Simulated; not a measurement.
**TiO2 (Anatase, I4_1/amd) under biaxial strain in the (001) plane, that of a and b**

Aim: how do the optical modes of TiO2 (Anatase, I4_1/amd) shift and split under this strain?

Method: DFT LDA, scalar-relativistic, plane waves, PAW; PAW set soft_1.

## 1. Set-up

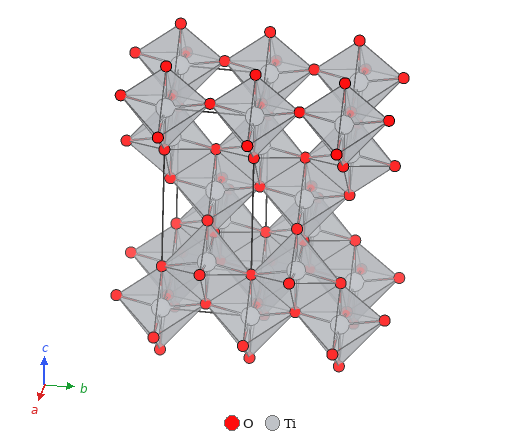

The starting structure, seen slightly off an axis (oxygen red, titanium light grey). 1×2×1 cells are drawn. This picture shows the conventional cell, with its axes. Some periodic images of atoms are drawn too.

As a file:

```cif
data_structure
_symmetry_space_group_name_H-M 'I4_1/amd:1'
_symmetry_Int_Tables_number 141
_cell_length_a 3.7842
_cell_length_b 3.7842
_cell_length_c 9.5146
_cell_angle_alpha 90.000
_cell_angle_beta 90.000
_cell_angle_gamma 90.000
_cell_volume 136.25
loop_
_atom_site_label
_atom_site_type_symbol
_atom_site_symmetry_multiplicity
_atom_site_Wyckoff_symbol
_atom_site_fract_x
_atom_site_fract_y
_atom_site_fract_z
_atom_site_occupancy
O1 O 8 e 0.00000 0.00000 0.20810 1
Ti1 Ti 4 a 0.00000 0.00000 0.00000 1
```

## 2. Relaxation

Harmonic phonons are second derivatives at a point where the forces vanish, and they are wanted at zero stress, so atoms and cell are relaxed first.

input.yaml

```yaml
crystal:
  lattice:
    - [-1.8921, 1.8921, 4.7573]
    - [1.8921, -1.8921, 4.7573]
    - [1.8921, 1.8921, -4.7573]
  atoms:
    - { symbol: O, position: [0.2081, 0.2081, 0.0] }
    - { symbol: O, position: [0.9581, 0.4581, 0.5] }
    - { symbol: O, position: [0.5419, 0.0419, 0.5] }
    - { symbol: O, position: [0.7919, 0.7919, 0.0] }
    - { symbol: Ti, position: [0.0, 0.0, 0.0] }
    - { symbol: Ti, position: [0.75, 0.25, 0.5] }
kpoints:
  mp_grid: { grid: [10, 10, 10] }
hamiltonian:
  xc: lda
  pseudopotentials: { kind: paw, paw: { folder: soft_1 }, xc_functional: pbe }
scf:
  occupations: { method: gaussian, width: 0.02 }
output:
  forces: true
  stress: true
  eigenvalues: true
relax:
  adjacent_minimum: "off"
  f_tol: 0.005
  max_steps: 80
  cell: { stress_tol: 0.05 }
```

Command:

```sh
dft run input.yaml --threads 8 --pin off --max-ram 20480MiB --backend cpu --events-out ev --progress --plain --runs-dir out
```

Numbers of over 12 decimals in the logs are rounded to 6 here.

What it wrote:

```text
basis.fft_grid_basis auto: the FFT boxes are laid along the combinations [[1, 0, 1], [0, 1, 1], [0, 0, 1]] of the cell's own vectors, 3.784, 3.784 and 5.458 Å long. The dense box has 27×27×40 points. Along the cell's own vectors, as sized, it would have 40×40×40, 2.19 times as many. Of the 16 symmetry operations that the crystal satisfies within crystal.symmetry.tolerance (time reversal apart; of a slab, those that k [...]
Engine: dft, x86_64-unknown-linux-gnu
Pseudopotentials: kind: paw
Pseudopotential: O, paw, valence charge 6, recommended cutoff 420 eV (normal), soft_1/O.paw
Pseudopotential: Ti, paw, valence charge 12, recommended cutoff 420 eV (normal), soft_1/Ti.paw
Functional definition: SPW92
  exchange = slater_x
  correlation = pw_c
Crystal: 6 atoms, lattice volume = 68.125 Å³
Basis set: ecut = 420 eV, 1315 PW (Γ), FFT grids on a1+a3, a2+a3, a3
Bands: 30, of which v1, the nominal top of the filled ones, is band 24 counted from 1 (23 counted from 0)
Symmetry: 16 space group operations
Space group: I41/amd (ITA 141), of the structure as read, at distance tolerance 4.1e-5 Å
k-points: 102 of 1000
Non-local potential: O, projectors of the file, l = 0: 2, l = 1: 2, l = 2: 1
Non-local potential: Ti, projectors of the file, l = 0: 3, l = 1: 2, l = 2: 3, l = 3: 1
PAW form: soft (Blöchl's): semilocal exchange-correlation on the pseudo side does not see the compensation charge
PAW frozen core: O, regenerated for the run's functional, and the local potential with it (the file was generated under x = pbe(κ = 0.804, μ = 0.219515), c = pbe(β = 0.066725))
PAW frozen core: Ti, regenerated for the run's functional, and the local potential with it (the file was generated under x = pbe(κ = 0.804, μ = 0.219515), c = pbe(β = 0.066725))
PAW one-centre angular grid: O, 110 points (default); XC on 64 Gauss nodes
PAW one-centre angular grid: Ti, 590 points (default); XC on 64 Gauss nodes
Initial density: superposition of atomic densities (chi_scale 0.1, normalization cell, long waves kept (reshape's long-wave potential 0.00 eV rms))
Initial wavefunctions: pseudopotential atomic-orbital guess
Functional: x = slater, c = lda
SCF iter   1: F=—  HF=-7130.929162 eV  |F-HF|=—  |Δ(HF+E_count)|=         —  Δρ=5.25e-2  dr2=2.04e0  ethr=3.10e-3  ⟨swp⟩=5.5  Hψ=11078  notcnv=0
preconditioner: auto → none  [insulator: Δε(μ)=2.106 eV  Ē_g=9.640 eV  σ=0.020 eV  W_gap=1.00  n_scr=14 (ndim 8)  ℏωp=25.4 eV  f_vac=0.000  D(μ)=0.00/eV (n_scr^D=0)  ε∞_Penn≈8.0]
SCF iter   2: F=—  HF=-7130.433671 eV  |F-HF|=—  |Δ(HF+E_count)|=   4.95e-1  Δρ=2.38e-2  dr2=1.99e-1  ethr=3.10e-3  ⟨swp⟩=2.0  Hψ=5648  notcnv=0  defer=168
SCF iter   3: F=—  HF=-7130.441114 eV  |F-HF|=—  |Δ(HF+E_count)|=   7.44e-3  Δρ=6.44e-3  dr2=2.35e-2  ethr=4.14e-4  ⟨swp⟩=3.0  Hψ=4970  notcnv=0  defer=168
SCF iter   4: F=—  HF=-7130.444078 eV  |F-HF|=—  |Δ(HF+E_count)|=   2.96e-3  Δρ=7.21e-4  dr2=2.00e-4  ethr=4.90e-5  ⟨swp⟩=2.0  Hψ=4844  notcnv=0  defer=168
SCF iter   5: F=—  HF=-7130.444141 eV  |F-HF|=—  |Δ(HF+E_count)|=   6.28e-5  Δρ=1.25e-4  dr2=6.30e-6  ethr=4.16e-7  ⟨swp⟩=2.7  Hψ=5401  notcnv=0  defer=168
SCF iter   6: F=—  HF=-7130.444143 eV  |F-HF|=—  |Δ(HF+E_count)|=   2.42e-6  Δρ=1.56e-5  dr2=6.94e-8  ethr=2.08e-10  ⟨swp⟩=8.7  Hψ=14711  notcnv=0
SCF iter   7: F=-7130.444143 eV  HF=-7130.444143 eV  |F-HF|=2.08e-10  |Δ(HF+E_count)|=   1.70e-8  Δρ=1.09e-6  dr2=3.69e-10  ethr=1.45e-10  ⟨swp⟩=2.5  Hψ=10309  notcnv=0
SCF 1 converged in 7 iterations: F = -7130.444143 eV  dr2 = 3.69e-10
  greatest PAW one-centre occupation: 0.998 electrons in one spin orbital (limit 2), on the Ti atom at site 5 (counted from 0), in its partial waves of l = 0
relax step   1: F+E_penalty+E_count = -7130.44414311 eV  Δ(F+E_penalty+E_count) = +0.000e0 eV  max|allowed force component| = 1.215e-1 eV/Å  Δτ_max = 0.0000 Å  P = -6.626 GPa  Ω = 68.125 Å³  (7 SCF iters, dr2 threshold 1.00e-7 eV, accepted)
Crystal: 6 atoms, lattice volume = 66.721 Å³
Basis set: ecut = 420 eV, 1283 PW (Γ), FFT grids on a1+a3, a2+a3, a3
Initial density: handed on by an earlier stage of this run
Initial wavefunctions: those handed on with the density
iter 1 solved again at ethr=1.85e-5 eV; its pass at ethr=3.10e-3 eV (dr2=8.86e-3 eV) is discarded
SCF iter   1: F=—  HF=-7130.489790 eV  |F-HF|=—  |Δ(HF+E_count)|=         —  Δρ=4.11e-3  dr2=9.35e-3  ethr=1.85e-5  ⟨swp⟩=1.1  Hψ=17218  notcnv=0
preconditioner: auto → none  [insulator: Δε(μ)=2.097 eV  Ē_g=9.688 eV  σ=0.020 eV  W_gap=1.00  n_scr=14 (ndim 8)  ℏωp=25.7 eV  f_vac=0.084  D(μ)=0.00/eV (n_scr^D=0)  ε∞_Penn≈8.0]
SCF iter   2: F=—  HF=-7130.488902 eV  |F-HF|=—  |Δ(HF+E_count)|=   8.87e-4  Δρ=3.88e-3  dr2=9.48e-3  ethr=1.85e-5  ⟨swp⟩=2.0  Hψ=5304  notcnv=0
SCF iter   3: F=—  HF=-7130.487342 eV  |F-HF|=—  |Δ(HF+E_count)|=   1.56e-3  Δρ=1.08e-3  dr2=7.74e-4  ethr=1.85e-5  ⟨swp⟩=2.0  Hψ=5077  notcnv=0
SCF iter   4: F=—  HF=-7130.487219 eV  |F-HF|=—  |Δ(HF+E_count)|=   1.23e-4  Δρ=2.45e-4  dr2=3.48e-5  ethr=1.61e-6  ⟨swp⟩=2.0  Hψ=4079  notcnv=0
SCF iter   5: F=—  HF=-7130.487230 eV  |F-HF|=—  |Δ(HF+E_count)|=   1.09e-5  Δρ=6.01e-5  dr2=1.38e-6  ethr=7.24e-8  ⟨swp⟩=2.1  Hψ=4742  notcnv=0
SCF iter   6: F=-7130.487230 eV  HF=-7130.487230 eV  |F-HF|=7.04e-9  |Δ(HF+E_count)|=   2.19e-7  Δρ=5.19e-6  dr2=9.06e-9  ethr=1.25e-9  ⟨swp⟩=5.0  Hψ=11880  notcnv=0
SCF 2 converged in 6 iterations: F = -7130.487230 eV  dr2 = 9.06e-9
relax step   2: F+E_penalty+E_count = -7130.48723025 eV  Δ(F+E_penalty+E_count) = -4.309e-2 eV  max|allowed force component| = 2.013e-2 eV/Å  Δτ_max = 0.0010 Å  P = -2.006 GPa  Ω = 66.721 Å³  energy of the carried Pulay correction = +5.045e-3 eV  (6 SCF iters, dr2 threshold 6.00e-7 eV, accepted)
Crystal: 6 atoms, lattice volume = 66.128 Å³
iter 1 solved again at ethr=4.41e-6 eV; its pass at ethr=3.10e-3 eV (dr2=2.11e-3 eV) is discarded
SCF iter   1: F=—  HF=-7130.493766 eV  |F-HF|=—  |Δ(HF+E_count)|=         —  Δρ=1.85e-3  dr2=1.84e-3  ethr=4.41e-6  ⟨swp⟩=2.0  Hψ=16903  notcnv=0
preconditioner: auto → none  [insulator: Δε(μ)=2.104 eV  Ē_g=9.742 eV  σ=0.020 eV  W_gap=1.00  n_scr=14 (ndim 8)  ℏωp=25.8 eV  f_vac=0.085  D(μ)=0.00/eV (n_scr^D=0)  ε∞_Penn≈8.0]
SCF iter   2: F=—  HF=-7130.493572 eV  |F-HF|=—  |Δ(HF+E_count)|=   1.94e-4  Δρ=1.68e-3  dr2=1.76e-3  ethr=3.84e-6  ⟨swp⟩=2.0  Hψ=5304  notcnv=0
SCF iter   3: F=—  HF=-7130.493280 eV  |F-HF|=—  |Δ(HF+E_count)|=   2.92e-4  Δρ=4.98e-4  dr2=1.59e-4  ethr=3.67e-6  ⟨swp⟩=2.0  Hψ=5013  notcnv=0
SCF iter   4: F=—  HF=-7130.493255 eV  |F-HF|=—  |Δ(HF+E_count)|=   2.45e-5  Δρ=1.15e-4  dr2=7.50e-6  ethr=3.31e-7  ⟨swp⟩=2.0  Hψ=4129  notcnv=0
SCF iter   5: F=-7130.493256 eV  HF=-7130.493256 eV  |F-HF|=4.64e-8  |Δ(HF+E_count)|=   7.99e-7  Δρ=2.58e-5  dr2=2.42e-7  ethr=1.25e-9  ⟨swp⟩=2.9  Hψ=12515  notcnv=0
SCF 3 converged in 5 iterations: F = -7130.493256 eV  dr2 = 2.42e-7
relax step   3: F+E_penalty+E_count = -7130.49325597 eV  Δ(F+E_penalty+E_count) = -6.026e-3 eV  max|allowed force component| = 8.915e-3 eV/Å  Δτ_max = 0.0001 Å  P = +0.109 GPa  Ω = 66.128 Å³  energy of the carried Pulay correction = +7.210e-3 eV  (5 SCF iters, dr2 threshold 6.00e-7 eV, accepted)
[...]
relax step   4: F+E_penalty+E_count = -7130.49326061 eV  Δ(F+E_penalty+E_count) = -4.633e-6 eV  max|allowed force component| = 5.016e-3 eV/Å  Δτ_max = 0.0003 Å  P = +0.019 GPa  Ω = 66.155 Å³  energy of the carried Pulay correction = +7.111e-3 eV  (4 SCF iters, dr2 threshold 3.88e-7 eV, accepted)
[...]
relax step   5: F+E_penalty+E_count = -7130.49322451 eV  Δ(F+E_penalty+E_count) = +3.610e-5 eV  max|allowed force component| = 7.453e-3 eV/Å  Δτ_max = 0.0012 Å  P = -0.012 GPa  Ω = 66.180 Å³  energy of the carried Pulay correction = +7.020e-3 eV  (5 SCF iters, dr2 threshold 3.37e-8 eV, accepted)
[...]
relax step   6: F+E_penalty+E_count = -7130.49318997 eV  Δ(F+E_penalty+E_count) = +3.454e-5 eV  max|allowed force component| = 3.221e-4 eV/Å  Δτ_max = 0.0011 Å  P = -0.002 GPa  Ω = 66.193 Å³  energy of the carried Pulay correction = +6.971e-3 eV  (5 SCF iters, dr2 threshold 3.47e-9 eV, accepted)
[...]
relax step   7: F+E_penalty+E_count = -7130.48733027 eV  Δ(F+E_penalty+E_count) = +5.860e-3 eV  max|allowed force component| = 8.252e-4 eV/Å  Δτ_max = 0.0000 Å  P = -0.167 GPa  Ω = 66.193 Å³  stress off target by 1.83e-1 GPa  SCF on the basis re-selected at this cell (its energy is not comparable with the rows above)  (8 SCF iters)
[...]
relax step   8: F+E_penalty+E_count = -7130.48752520 eV  Δ(F+E_penalty+E_count) = -1.949e-4 eV  max|allowed force component| = 3.050e-5 eV/Å  Δτ_max = 0.0001 Å  P = -0.003 GPa  Ω = 66.146 Å³  energy of the carried Pulay correction = +1.694e-4 eV  (4 SCF iters, dr2 threshold 8.36e-8 eV, accepted)
iter 1 solved again at ethr=8.25e-8 eV; its pass at ethr=3.10e-3 eV (dr2=3.96e-5 eV) is discarded
SCF iter   1: F=—  HF=-7130.487331 eV  |F-HF|=—  |Δ(HF+E_count)|=         —  Δρ=1.04e-5  dr2=3.64e-8  ethr=8.25e-8  ⟨swp⟩=3.6  Hψ=19815  notcnv=0
preconditioner: auto → none  [insulator: Δε(μ)=2.106 eV  Ē_g=9.741 eV  σ=0.020 eV  W_gap=1.00  n_scr=14 (ndim 8)  ℏωp=25.8 eV  f_vac=0.087  D(μ)=0.00/eV (n_scr^D=0)  ε∞_Penn≈8.0]
SCF iter   2: F=—  HF=-7130.487329 eV  |F-HF|=—  |Δ(HF+E_count)|=   2.04e-6  Δρ=6.07e-6  dr2=1.47e-8  ethr=7.59e-11  ⟨swp⟩=2.5  Hψ=5441  notcnv=0
SCF iter   3: F=—  HF=-7130.487329 eV  |F-HF|=—  |Δ(HF+E_count)|=   4.89e-9  Δρ=6.13e-6  dr2=2.62e-8  ethr=3.06e-11  ⟨swp⟩=2.0  Hψ=4689  notcnv=0
SCF iter   4: F=—  HF=-7130.487329 eV  |F-HF|=—  |Δ(HF+E_count)|=   4.39e-9  Δρ=1.07e-6  dr2=5.98e-10  ethr=3.06e-11  ⟨swp⟩=2.0  Hψ=4680  notcnv=0
SCF iter   5: F=-7130.487329 eV  HF=-7130.487329 eV  |F-HF|=2.36e-11  |Δ(HF+E_count)|=  1.09e-10  Δρ=3.10e-7  dr2=4.15e-11  ethr=1.00e-12  ⟨swp⟩=3.0  Hψ=11693  notcnv=0
SCF 9 converged in 5 iterations: F = -7130.487329 eV  dr2 = 4.15e-11
relax step   9: F+E_penalty+E_count = -7130.48732916 eV  Δ(F+E_penalty+E_count) = +1.960e-4 eV  max|allowed force component| = 1.007e-5 eV/Å  Δτ_max = 0.0000 Å  P = -0.005 GPa  Ω = 66.146 Å³  stress off target by 5.51e-3 GPa  SCF on the basis re-selected at this cell (its energy is not comparable with the rows above)  (5 SCF iters)
basis re-selected at this cell: Δ(F+E_penalty+E_count) = +1.960e-4 eV, ΔP = -0.002 GPa vs the last step (what re-selecting the basis moved, of the pressure what is left beyond the Pulay correction that the steps carried, after the strain that the cell walked since its last selection, with what the two solves' SCF thresholds leave and, on support functions, any second-order correction that the steps lacked; it is no measure of the basis error at this ecutwfc). The dense FFT grid was sized anew with the basis: this SCF ran on 25×25×40 points, the steps before it on 27×27×40, so part of this shift can come from that change (see relax.cell in the input reference). [rest of the remark cut]
SCF converged after 5 iterations
Free energy (F): -7130.487329 eV
Harris-Foulkes:  -7130.487329 eV  (|F-HF|=2.36e-11)
Internal energy: -7130.487329 eV  (E = F + TS)
E sigma→0 (E₀):  -7130.487329 eV
Fermi energy:    8.316598 eV
--- Per-component energies (eV) ---
  E_band       = -450.529413
  E_kinetic    = 1230.864488
  E_local      = -3638.970998  (includes V_loc(G=0)·N_el)
  E_nonlocal   = 340.579360
  E_hartree    = 1395.896690
  E_xc         = -513.545707
  E_vxc        = -654.366409  (∫ρ·V_xc dr)
  E_paw        = -2590.419549  (= ΣΔE_a)
  E_vpaw       = -520.432300  (= ΣTr[D̂ρ^β])
  E_aug_tail   = 0.003027  (compensation charges beyond the density's cutoff)
  E_ewald      = -3355.934227
  E_core_change = 1.039587  (= ΣΔE_core)
  E_smearing   = -0.000000  (= −TS)
  E_closure    = 0.000000  (closes the sum)
  Σ components = -7130.487329   (vs F -7130.487329, Δ=0.00e0)
--- Forces (eV/Å), atoms counted from 1 ---
  atom   1  O      0.00000000     0.00000000     0.00001007
  atom   2  O      0.00000000     0.00000000     0.00001007
  atom   3  O     -0.00000000     0.00000000    -0.00001007
  atom   4  O      0.00000000    -0.00000000    -0.00001007
  atom   5  Ti     0.00000000    -0.00000000     0.00000000
  atom   6  Ti    -0.00000000     0.00000000     0.00000000
  max |Σ_I F_I| component: 8.67e-19 eV/Å
--- Stress (GPa, compression-positive) ---
       -0.005509       0.000000       0.000000
        0.000000      -0.005509       0.000000
        0.000000       0.000000      -0.003916
  P = ⅓ Tr σ = -0.0050 GPa (-0.050 kbar)
--- Band table (eV; the first three rows and the last of 102) ---
  k-point 0: bands = [... 20 lower, 6.5146, 6.5146, 6.7725, 6.7725, 9.3694, 10.1675, 11.3960, 11.3960, ... 2 higher]
  k-point 1: bands = [... 20 lower, 6.2706, 6.3061, 6.5145, 6.9166, 9.8367, 10.2319, 10.9711, 11.2145, ... 2 higher]
  k-point 2: bands = [... 20 lower, 5.6956, 6.0945, 6.6596, 7.0186, 10.2733, 10.5245, 10.6776, 11.0128, ... 2 higher]
  k-point 101: bands = [... 20 lower, 5.9904, 5.9904, 7.1651, 7.1651, 9.7533, 9.7533, 11.1585, 11.1585, ... 2 higher]
--- Relaxed structure (7 steps of the walk, 7 accepted, 2 SCFs on fresh bases) ---
  F+E_penalty+E_count = -7130.48732916 eV   max|allowed force component| = 1.007e-5 eV/Å   (the final SCF, on the basis selected at the relaxed cell)
  cell:  # Å, volume = 66.1458 Å³
    - [-1.869930, 1.869930, 4.729247]
    - [1.869930, -1.869930, 4.729247]
    - [1.869930, 1.869930, -4.729247]
  atoms:
    - { symbol: O, position: [0.207944, 0.207944, 0] }
    - { symbol: O, position: [0.957944, 0.457944, 0.500000] }
    - { symbol: O, position: [0.542056, 0.042056, 0.500000] }
    - { symbol: O, position: [0.792056, 0.792056, 0] }
    - { symbol: Ti, position: [0, 0, 0] }
    - { symbol: Ti, position: [0.750000, 0.25, 0.500000] }
```

Elapsed: 10 s, on 8 threads of Intel Xeon 6975P-C (Granite Rapids), shared host; peak memory 0.6 GiB.

Step by step:

| step | energy less that of the first step (eV) | largest force component (eV/Å) | pressure (GPa) | volume (Å³) |
| --- | --- | --- | --- | --- |
| 1 | 0.0000 | 0.1215 | -6.63 | 68.13 |
| 2 | -0.0431 | 0.0201 | -2.01 | 66.72 |
| 3 | -0.0491 | 0.0089 | 0.11 | 66.13 |
| 4 | -0.0491 | 0.0050 | 0.02 | 66.15 |
| 5 | -0.0491 | 0.0075 | -0.01 | 66.18 |
| 6 | -0.0490 | 0.0003 | 0.00 | 66.19 |
| 7* | -0.0432 | 0.0008 | -0.17 | 66.19 |
| 8 | -0.0434 | 0.0000 | 0.00 | 66.15 |
| 9* | -0.0432 | 0.0000 | 0.00 | 66.15 |

Relaxation steps marked * repeat the geometry before them on a plane-wave basis chosen anew for their cell, so energy and pressure can jump there.

The run keeps the 16 symmetry operations that it works with, so distortions that break them were not tested.

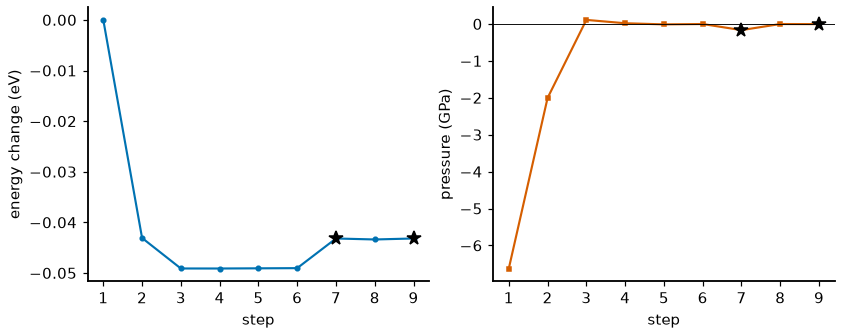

Energy and pressure along the relaxation. Stars mark steps on a basis chosen anew.

| conventional cell, symmetrised | before | after | change |
| --- | --- | --- | --- |
| a (Å) | 3.784 | 3.740 | -1.2 % |
| b (Å) | 3.784 | 3.740 | -1.2 % |
| c (Å) | 9.515 | 9.458 | -0.6 % |
| volume (Å³/atom) | 11.35 | 11.02 | -2.9 % |

This step gave:

- pressure: -0.004978 GPa
- gap on the k-mesh: 2.106 eV
- volume per atom: 11.02 Å³

In this step the volume went from 11.35 to 11.02 Å³/atom.

## 3. Tight relaxation

Phonons need small forces and stress, so the relaxation is finished with tight tolerances on 12×12×12 k points.

input.yaml

```yaml
crystal:
  lattice:
    - [-1.8699298055, 1.8699298055, 4.7292465608]
    - [1.8699298055, -1.8699298055, 4.7292465608]
    - [1.8699298055, 1.8699298055, -4.7292465608]
  atoms:
    - { symbol: O, position: [0.2079444869, 0.2079444869, 0.0] }
    - { symbol: O, position: [0.9579444869, 0.4579444869, 0.5] }
    - { symbol: O, position: [0.5420555131, 0.0420555131, 0.5] }
    - { symbol: O, position: [0.7920555131, 0.7920555131, 0.0] }
    - { symbol: Ti, position: [0.0, 0.0, 0.0] }
    - { symbol: Ti, position: [0.75, 0.25, 0.5] }
kpoints:
  mp_grid: { grid: [12, 12, 12] }
hamiltonian:
  xc: lda
  pseudopotentials: { kind: paw, paw: { folder: soft_1 }, xc_functional: pbe }
scf:
  occupations: { method: fixed }
output:
  forces: true
  stress: true
  eigenvalues: true
relax:
  adjacent_minimum: "off"
  f_tol: 0.001
  max_steps: 60
  cell: { stress_tol: 0.01 }
```

What it wrote:

```text
[...]
Crystal: 6 atoms, lattice volume = 66.146 Å³
Basis set: ecut = 420 eV, 1283 PW (Γ), FFT grids on a1+a3, a2+a3, a3
Bands: 30, of which v1, the nominal top of the filled ones, is band 24 counted from 1 (23 counted from 0)
Symmetry: 16 space group operations
[...]
k-points: 163 of 1728
[...]
- [-1.8699298055, 1.8699298055, 4.7292465608]
    - [1.8699298055, -1.8699298055, 4.7292465608]
    - [1.8699298055, 1.8699298055, -4.7292465608]
  atoms:
    - { symbol: O, position: [0.207944, 0.207944, 0.0] }
    - { symbol: O, position: [0.9579444869, 0.457944, 0.5] }
    - { symbol: O, position: [0.5420555131, 0.042056, 0.500000] }
    - { symbol: O, position: [0.792056, 0.792056, 0.0] }
    - { symbol: Ti, position: [0.0, 0.0, 0.0] }
    - { symbol: Ti, position: [0.750000, 0.250000, 0.500000] }
[key lines of the parts left out:]
SCF converged after 5 iterations
Free energy (F): -7130.487312 eV
Fermi energy:    7.275716 eV
P = ⅓ Tr σ = -0.0048 GPa (-0.048 kbar)
```

Wall time 3.9 s (8 threads); peak memory 0.65 GiB.

Little changed from the start: no atom moved by 0.005 Å and no cell edge by 0.1 %.

This step gave:

```yaml
pressure: -0.004825 GPa
gap_on_the_k_mesh: 2.094 eV
```

The largest force component left is 0.019 meV/Å and the pressure is -0.005 GPa, within the tolerances set. The cell now holds 11.02 Å³/atom.

(Continued in part 2 of 4.)

[Logs are printed without paths, hosts, clocks, repeated set-up lines and the standing remarks that a program may print on its own settings, such as how far it seeks lower states.]

[Hosts, paths, dates, database ids (printed as entryN), source tags and the programs' standing remarks are cut or masked in the printed files.]
